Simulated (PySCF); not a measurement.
# C$_{5}$H$_{8}$B (SMILES B1CC=[C]CC1) (doublet): what the fields show

The calculation's input:

```
{"job": {"kind": "epr", "basis": "pcH-1"}, "charge": 0, "multiplicity": 2}
B      0.055499     1.288294     0.010506
C      1.417622     0.548606    -0.256985
C      1.281578    -0.976862    -0.289624
C      0.118947    -1.546032    -0.216106
C     -1.226712    -0.993787    -0.090594
C     -1.163079     0.435336     0.522323
H     -0.021736     2.450636    -0.121252
H      1.896212     0.877732    -1.185596
H      2.132110     0.799169     0.535499
H      2.203993    -1.532189    -0.386040
H     -1.687943    -0.947932    -1.082958
H     -1.857250    -1.632432     0.534654
H     -1.010407     0.319744     1.601569
H     -2.139512     0.909245     0.402438
```

Launched as:

```sh
OMP_NUM_THREADS=1 python probes_run.py task.json out
```

Geometry: GFN2-xTB.

These are results of UKS B3LYP, pcH-1 on B C H, non-relativistic, mean-field spin-orbit, GIAO in PySCF 2.14.0, density-fitted response routines, not measurements.

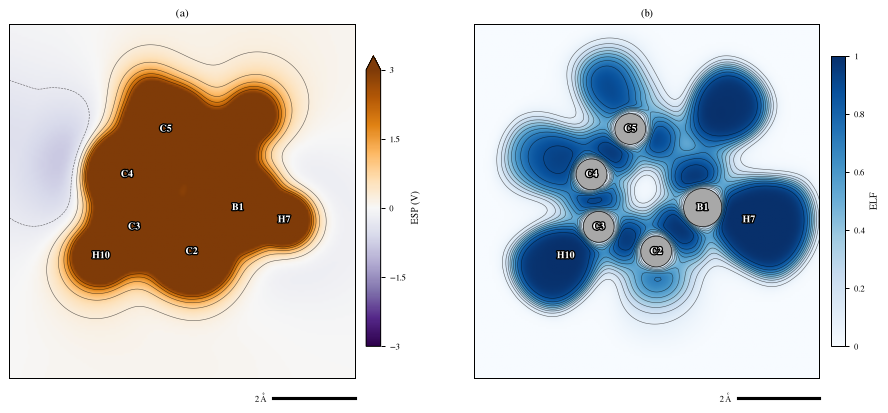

Figure 1. (a) electrostatic potential; (b) electron localisation function on the plane of atoms C2, C3 and C4. Grey discs cover the atomic cores in the ELF map.

Q: Describe what can be read from this map.

A: The plane passes through B, C and H nuclei. C–C (1.30 Å): the ELF peaks at about 0.90 between the atoms (a short, multiple covalent bond). C–B (1.57 Å): the ELF peaks at about 1 between the atoms; a shared electron pair. C–H (1.08 Å): the ELF climbs to about 1 towards the hydrogen, as it does in any bond to H; an ordinary covalent bond to hydrogen. C–C (1.46 Å): the ELF peaks at about 0.95 between the atoms: a shared electron pair. B–H (1.17 Å): the ELF climbs to about 1 towards the hydrogen: an ordinary covalent bond to hydrogen. The ELF also peaks beside C4, away from the bonds: non-bonding electrons, paired or unpaired. In this plane, outside the dense part of the molecule, the potential is most negative (−0.8 V) near C4.

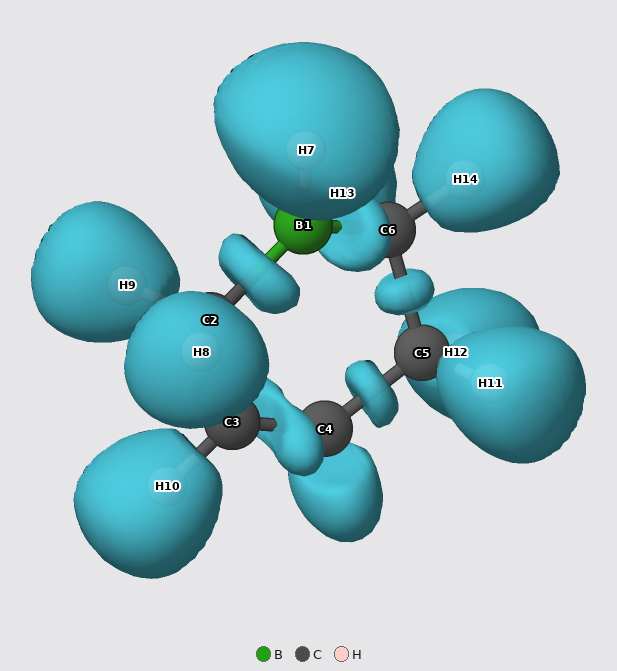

Figure 2. Isosurface of the electron localisation function at 0.85 (cyan), seen at a tilt. Only the valence region is drawn (cores and ρ < 0.01 e/Å³ removed).

Q: Identify the bonds, lone pairs and shells in this picture.

A: The surface consists of two regions between bonded B–C atoms (shared pairs), four regions between bonded C–C atoms (shared pairs), eight regions around hydrogen nuclei and one lobe on C, pointing away from the bonds (non-bonding electrons).

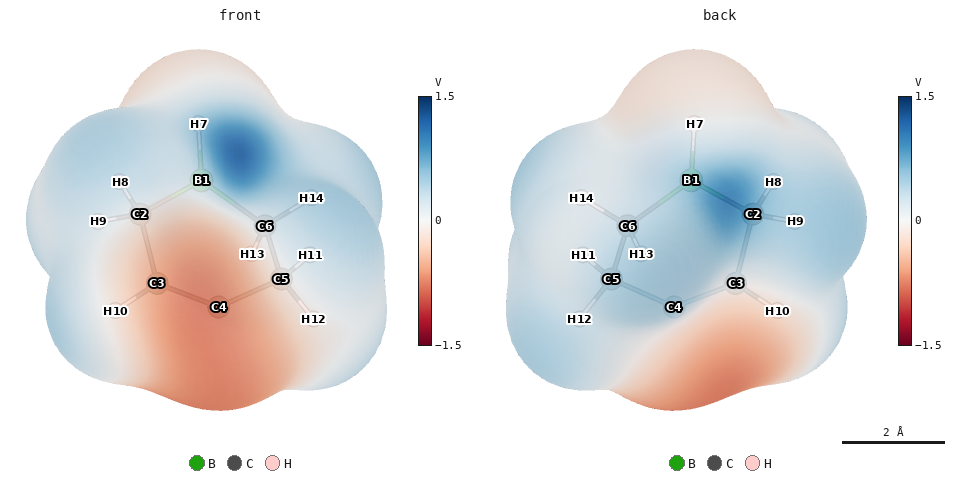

Figure 3. The electrostatic potential painted on the density surface at 0.001 e/bohr³, seen from the front and from behind; red is negative and blue positive.

Q: Describe the electrostatic potential map.

A: The most negative region (about −0.8 V) lies over C3 and C4, the most positive (about +1.1 V) over B1.

Timing: the PySCF run behind this (14 atoms in its input) needed 42 s of wall time on one thread of Arm Neoverse V1, with a peak memory of 0.84 GiB. The host was shared with other jobs.
